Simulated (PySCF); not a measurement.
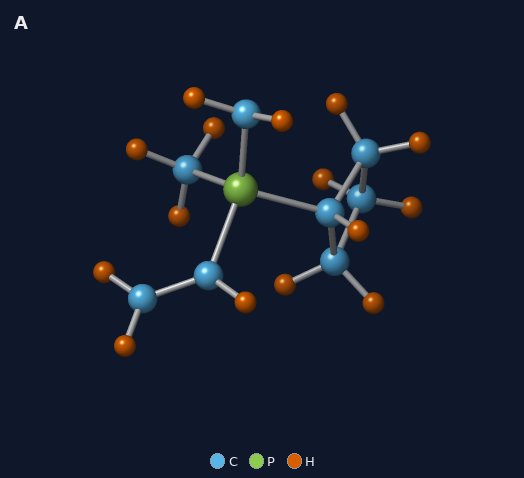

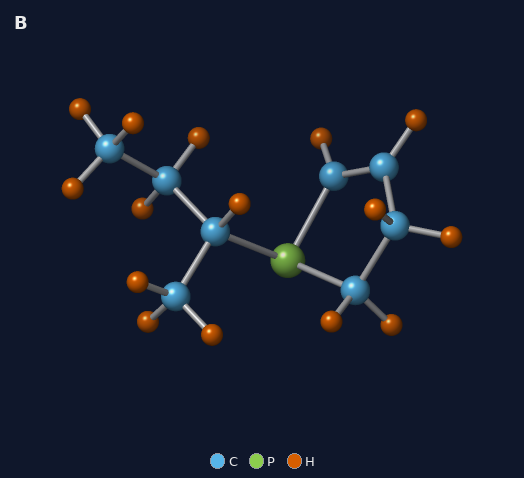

2 stationary structures of one formula. Geometries: GFN2-xTB. Electronic energies: PBE0/pcSseg-1 (PySCF 2.14.0), without zero-point energy. No frequency run is at hand to confirm each as a minimum. Each is one conformer, not always the lowest.

Question: Are they conformers, stereoisomers or constitutional isomers?

Answer: They are constitutional isomers of C8H15P: A `C=C[P@](=C)(C)C1CCC1`, B `CC[C@@H](C)P1C=CCC1`.

Question: Rank them by energy, lowest first.

Answer: B is lowest; A lies 2.608 eV above it.

The geometry is semi-empirical. Around P such bond lengths and angles can be off by a tenth of an ångström or more and by several degrees, and values that hang on the shape move with them.

Timing: of two timed runs behind this (PBE0/pcSseg-1 NMR shielding; inputs of 24 atoms), the shorter took 2.9 min of wall time and the longer 3.3 min, on one thread (processor not recorded).
